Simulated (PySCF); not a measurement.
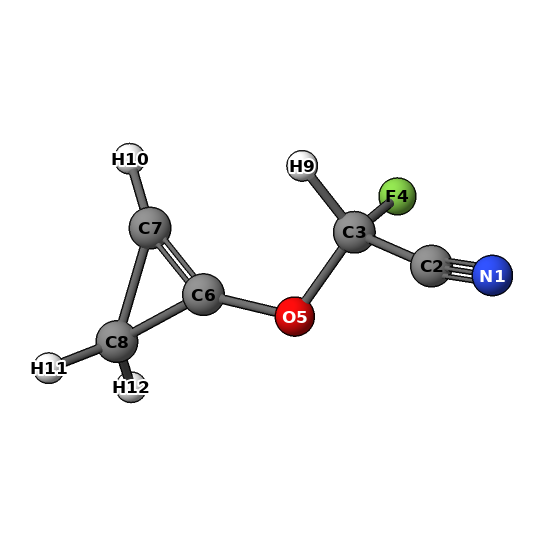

The questions are on isotropic NMR shieldings of the C atoms. Geometry: a distorted geometry made from a computed GFN2-xTB structure, not a minimum. Level of theory: GIAO PBE0/pcSseg-1 NMR shielding, non-relativistic, gas phase (PySCF 2.14.0).

Which C atom is the most shielded (lowest chemical shift)?

C8 (164.3 ppm).

Which C atom is the least shielded (highest chemical shift)?

C6 (36.9 ppm).

How wide is the range of C shifts?

127.4 ppm.

List the isotropic NMR shieldings of the C atoms.

```csv
atom,σ (ppm)
C2,69.7
C3,86.2
C6,36.9
C7,104.3
C8,164.3
```

The PBE0/pcSseg-1 NMR shielding run behind this (12 atoms in its input) needed 26 s (wall time) on one thread (processor not recorded).
